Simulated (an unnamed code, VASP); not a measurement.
# Ba2TeS: VASP beside the unnamed code, part 2 of 2

Wanted: the spread between two codes on one cell, functional and k mesh. The cell is invented: As first built, before any earlier steps moved the atoms (in the runner's words): it takes the BaTe structure with some of its atoms replaced by other elements, volume scaled by an estimate. It may not be a known or stable phase. The cell is taken from a series of VASP runs on this material, whose earlier steps may have relaxed, scaled or displaced it; both programs get it as it stands. Valence electrons are named where the data sets of a main pair hold unlike numbers.

VASP 6.6.1 and the unnamed code.

So far: Starting point; VASP: band structure, r2SCAN with D4; the unnamed code: band structure, r2SCAN with D4.

### 4. Side by side

Known differences besides the potentials themselves: VASP keeps PBE cores, the unnamed code makes them for the functional; the data sets hold 42 valence electrons in the unnamed code (on its default PAW (the set named soft_2) files) and 32 in VASP; the cutoff is 500 eV in the unnamed code and 400 eV in VASP. Total energies have different zeros and are not compared.

The two programs side by side:

| quantity | unnamed code | VASP | difference |
| --- | --- | --- | --- |
| pressure (GPa) | -0.41 | -0.02 | -0.39 |
| gap over the path points (eV) | 2.148 | 2.065 | +0.083 |

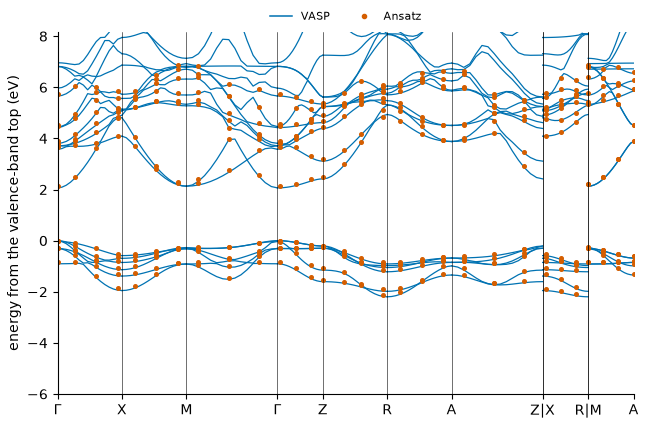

Bands from VASP (lines) and levels from the unnamed code (dots). Dots without a line are higher empty bands that the VASP plot leaves out.

Levels at points of the path, from each program's valence-band top (eV; 4 filled, then empty):

| k (reciprocal lattice) | unnamed code | VASP |
| --- | --- | --- |
| 0.000 0.000 0.000 | -0.27 -0.03 0.00 0.00 2.15 3.66 3.79 | -0.31 -0.03 0.00 0.00 2.06 3.58 3.71 |
| 0.133 0.000 0.000 | -0.40 -0.36 -0.20 -0.08 2.51 3.76 3.89 | -0.44 -0.39 -0.22 -0.10 2.44 3.69 3.81 |
| 0.300 0.000 0.000 | -0.80 -0.77 -0.60 -0.29 3.63 3.81 4.25 | -0.85 -0.83 -0.65 -0.32 3.59 3.78 4.19 |
| 0.467 0.000 0.000 | -1.07 -0.79 -0.65 -0.51 4.08 4.81 4.85 | -1.13 -0.85 -0.70 -0.57 4.07 4.82 4.84 |
| 0.500 0.000 0.100 | -1.00 -0.76 -0.61 -0.51 3.72 4.05 5.21 | -1.06 -0.82 -0.66 -0.56 3.69 4.04 5.19 |
| 0.500 0.000 0.267 | -0.65 -0.58 -0.45 -0.41 2.80 2.93 5.45 | -0.69 -0.63 -0.49 -0.46 2.74 2.88 5.40 |
| 0.500 0.000 0.433 | -0.31 -0.31 -0.30 -0.27 2.27 2.28 5.38 | -0.35 -0.34 -0.34 -0.30 2.19 2.20 5.30 |
| 0.433 0.000 0.433 | -0.42 -0.33 -0.27 -0.27 2.26 2.40 5.34 | -0.46 -0.37 -0.31 -0.30 2.18 2.32 5.26 |
| 0.267 0.000 0.267 | -0.73 -0.68 -0.24 -0.24 2.75 3.97 4.43 | -0.79 -0.74 -0.28 -0.27 2.68 3.95 4.42 |
| 0.100 0.000 0.100 | -0.48 -0.40 -0.09 -0.08 2.57 3.55 3.96 | -0.52 -0.44 -0.10 -0.09 2.50 3.48 3.88 |

Among the levels compared at these points, filled levels agree within 65 meV and empty ones within 83 meV.

### 5. The unnamed code: single point, r2SCAN with D4

With cell and atoms fixed, the geometry can't cause a difference; cores, projectors, grids and the points listed under the comparison can.

The cell is taken from a series of VASP runs on this material, whose earlier steps may have relaxed, scaled or displaced it; both programs get it as it stands.

File input.yaml:

```yaml
crystal:
  lattice:
    - [4.79758776, 0.0, 0.0]
    - [0.0, 6.78390519, 0.0]
    - [0.0, 0.0, 4.79744725]
  atoms:
    - { symbol: Ba, position: [0.5, 0.0, 0.498992738] }
    - { symbol: Ba, position: [0.0, 0.5, 9.612e-05] }
    - { symbol: Te, position: [0.5, 0.5, 0.49991418] }
    - { symbol: S, position: [0.0, 0.0, 0.998317962] }
hamiltonian:
  xc: r2scan
  pseudopotentials: { kind: paw }
  dispersion: d4
kpoints:
  mp_grid: { grid: [8, 6, 8] }
scf:
  occupations: { method: tetrahedron }
output:
  forces: true
  stress: true
```

Command:

```
> dft run input.yaml --threads 2 --pin off --max-ram 4608MiB --backend cpu --events-out ev --progress --plain --runs-dir out
```

Numbers of over 12 decimals in the logs are rounded to 6 here.

The log of the run:

```text
Warning: output.forces, output.stress, relax.cell or npt_langevin: where a Kohn–Sham band that disperses or a degenerate level is filled in part under the method tetrahedron, the forces or the stress that this run publishes need not agree with its energy (scf.occupations.method in the input reference, under Limitations); prefer a smearing scheme for the forces or the stress
[...]
k-point 0: bands = [... 17 lower, 5.3411, 5.5874, 5.6129, 5.6130, 7.7612, 9.2729, 9.4070, 9.4072, ... 1 higher]
  k-point 1: bands = [... 17 lower, 5.2310, 5.2847, 5.4336, 5.5356, 8.0807, 9.3725, 9.4879, 9.5585, ... 1 higher]
  k-point 2: bands = [... 17 lower, 4.8185, 4.9445, 5.1176, 5.3953, 8.8471, 9.3766, 9.7274, 10.0252, ... 1 higher]
  k-point 99: bands = [... 17 lower, 4.8205, 4.8207, 4.9946, 4.9946, 9.5203, 9.5203, 10.1235, 10.1236, ... 1 higher]
[key lines of the parts left out:]
SCF converged after 7 iterations
Free energy (F): -19838.628643 eV
Fermi energy:    5.612961 eV
P = ⅓ Tr σ = -0.4119 GPa (-4.119 kbar)
```

The job ended after 55 s (2 threads of Arm Neoverse V1, shared host; peak memory 0.85 GiB; 1.8 min of CPU time).

The run ends at a pressure of -0.41 GPa, with forces up to 0.0092 eV/Å.

### 6. VASP: single point, r2SCAN with D4

The same cell, functional, mesh and smearing now go to VASP, with its own data sets.

File INCAR:

```
SYSTEM = Ba2TeS
PREC = Accurate
ENCUT = 400
EDIFF = 1E-06
NELM = 100
ISMEAR = -5
SIGMA = 0.05
LREAL = .FALSE.
ALGO = Normal
METAGGA = R2SCAN
IVDW = 13
VDW_S6 = 1
VDW_S8 = 0.6018749
VDW_A1 = 0.51559235
VDW_A2 = 5.77342911
LASPH = .TRUE.
NBANDS = 30
LORBIT = 11
LWAVE = .FALSE.
LCHARG = .FALSE.
KPAR = 2
NEDOS = 2001
```

File POSCAR:

```
Ba2TeS
1.0
    4.7975877600      0.0000000000      0.0000000000
    0.0000000000      6.7839051900      0.0000000000
    0.0000000000      0.0000000000      4.7974472500
Ba Te S
2 1 1
Direct
    0.5000000000      0.0000000000      0.4989927380
    0.0000000000      0.5000000000      0.0000961200
    0.5000000000      0.5000000000      0.4999141800
    0.0000000000      0.0000000000      0.9983179620
```

File KPOINTS:

```
Automatic mesh
0
Gamma
8 6 8
0 0 0
```

The projector-augmented-wave data sets are Ba_sv, Te and S (PBE family, release 64).

Command:

```
> mpirun -np 2 vasp_std
```

The log of the run:

```text
[banner, memory and clock lines left out]
running    2 mpi-ranks, on    1 nodes
[...]
[... a notice as in an earlier step ...]

 LDA part: xc-table for (None), standard interpolation
 POSCAR, INCAR and KPOINTS ok, starting setup
[...]
entering main loop
       N       E                     dE             d eps       ncg     rms          rms(c)
DAV:   1     0.900952915792E+02    0.90095E+02   -0.11036E+04  6000   0.741E+02
DAV:   2    -0.902339235144E+02   -0.18033E+03   -0.16763E+03  8286   0.168E+02
DAV:   3    -0.102126492016E+03   -0.11893E+02   -0.11768E+02  7988   0.444E+01
DAV:   4    -0.102512916521E+03   -0.38642E+00   -0.38564E+00  8990   0.705E+00
[...]
DAV:  13    -0.948717832614E+02   -0.13014E-05   -0.12689E-05  6502   0.120E-02    0.253E-02
DAV:  14    -0.948717903231E+02   -0.70617E-05   -0.13029E-05  6708   0.183E-02    0.511E-03
DAV:  15    -0.948717909009E+02   -0.57782E-06   -0.88608E-07  5832   0.347E-03
   1 F= -.95209359E+02 E0= -.95209359E+02  d E =0.000000E+00
```

From OUTCAR (step 6):

```text
  Edisp (eV):   -0.33757

  Total      -0.04045     0.02249    -0.03984     0.00000     0.00000     0.00000
  in kB      -0.41502     0.23081    -0.40879     0.00000     0.00000     0.00000
  external pressure =       -0.20 kB  Pullay stress =        0.00 kB

 POSITION                                       TOTAL-FORCE (eV/Angst)
 -----------------------------------------------------------------------------------
      2.39879      0.00000      2.39389         0.000000      0.000000      0.001124
      0.00000      3.39195      0.00046         0.000000      0.000000     -0.009477
      2.39879      3.39195      2.39831         0.000000      0.000000      0.001493
      0.00000      0.00000      4.78938         0.000000      0.000000      0.006860
 -----------------------------------------------------------------------------------
    total drift:                                0.000000      0.000000      0.000506

  FREE ENERGIE OF THE ION-ELECTRON SYSTEM (eV)
  ---------------------------------------------------
  free  energy   TOTEN  =       -95.2093589627 eV

  energy  without entropy=      -95.2093589627  energy(sigma->0) =      -95.20935896

[... 1 part as in an earlier step ...]

[... 2 further parts left out ...]
[key lines of the parts left out:]
E-fermi :   1.5608
```

The gap is read on the k-mesh alone, so it is an upper bound where the band edges lie off the mesh.

### 7. Comparison

What differs besides the data sets and the points named for the pairs above, as far as they apply: the data sets hold 42 valence electrons in the unnamed code (on its default PAW (the set named soft_2) files) and 32 in VASP. Total energies have different zeros and are not compared.

Compared:

| quantity | unnamed code | VASP | difference |
| --- | --- | --- | --- |
| pressure (GPa) | -0.41 | -0.02 | -0.39 |
| gap on the k mesh (eV) | 2.148 | 2.065 | +0.083 |

A gap on the mesh is an upper bound, since the band edges may lie between its points.

### 8. What the set-up changes

Further runs change the set-up of one program: the unnamed code's method, potentials or start, or VASP's data sets, cutoff or form of LDA. The table gives the unnamed code less VASP for each quantity, since a change that brings one quantity closer may part another.

| run | r.m.s. force difference (meV/Å) | pressure (GPa) | gap on the k mesh (eV) |
| --- | --- | --- | --- |
| as above | 0.12 | -0.39 | 0.083 |
| cores kept as stored | 0.12 | -0.39 | 0.084 |
| unnamed code's all-electron LAPW method | 0.12 | -0.39 | 0.083 |
| unnamed code's larger PAW set (cutoff 580 eV) | 0.12 | -0.39 | 0.083 |
| norm-conserving potentials (cutoff 1230 eV) | 0.12 | -0.40 | 0.086 |

Wall times of the further runs, in the table's order: the unnamed code 55 s, the unnamed code 2.5 min, the unnamed code 64 s and the unnamed code 4 min, on 2 threads of Arm Neoverse V1, shared host.

### 9. What came out

```
largest difference of a filled level at the path points (band structure, r2SCAN with D4) : 65 meV
difference in gap over the path points (band structure, r2SCAN with D4)                  : 0.083 eV
difference in gap on the k mesh (single point, r2SCAN with D4)                           : 0.083 eV
```

What this shows: The difference in gap on the k mesh is 0.083 eV (single point, r2SCAN with D4), at about the 0.08 eV picked in this series as the mark of a large difference. The data sets hold unlike numbers of valence electrons (42 in the unnamed code and 32 in VASP), so part of the differences comes from the potentials. For single point, r2SCAN with D4, no further run moves any of the tabulated differences by more than a quarter of its size. How closely two codes agree says nothing of how well the functional describes the real material.

[Lines on the potential files, build, host, timing and source positions are cut from VASP's logs without a mark.]

[Logs are printed without paths, hosts, clocks, repeated set-up lines and the standing remarks that a program may print on its own settings, such as how far it seeks lower states.]

[Hosts, paths, dates, database ids (printed as entryN), source tags and the programs' standing remarks are cut or masked in the printed files.]
